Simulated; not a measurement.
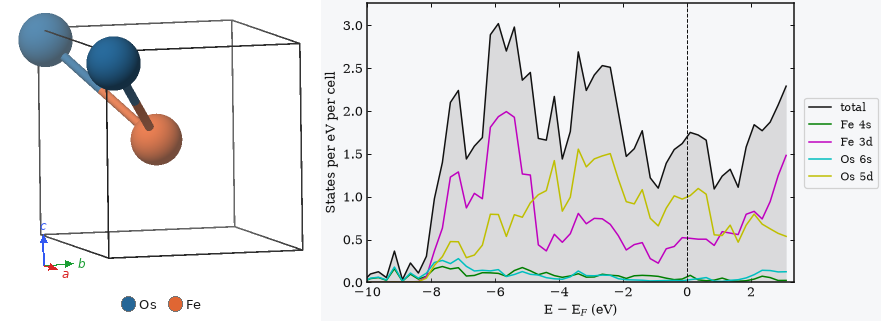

Write a caption that states what the plot shows.

Density of states of FeOs, space group P1 (No. 1), 2 atoms in the cell, beside the structure. Method: DFT with r2SCAN, PAW plane waves, spin-orbit coupling, Ueff = 3.34 eV on Fe d, 6×6×6 k mesh, 500 eV cutoff, cold smearing of 0.023 eV. Energies are counted from the Fermi level. The partial curves are projected on Löwdin-orthogonalised atomic shells.

It is a metal. The density of states at the Fermi level is about 1.7 per eV and cell (mean within 0.25 eV), or 0.84 per atom. By projected weight, the states within 0.3 eV of the Fermi level are Os 5d (60 %) and Fe 3d (30 %). Over the range shown, the centre of the Fe 3d weight lies 3.0 eV below the Fermi level, and about 65 % of the shell is filled.

The run is magnetic, with a net spin moment of 3.3 μB a cell, so time reversal doesn't pair the spinor levels. The structure was built from a prototype or by substitution, so it need not be a known phase. The atoms aren't at rest in this cell (largest force 4.8 eV/Å), so the relaxed material can differ. The cell is at 24 GPa in this functional.

Time and hardware: the run behind this (2 atoms in its input) took 2.1 min (wall time) on 2 threads (processor not recorded). Launch command: `dft run input.yaml --threads 2 --pin off --max-ram 5120MiB --backend cpu --events-out ev --progress --plain --runs-dir out`. The program was a development build.
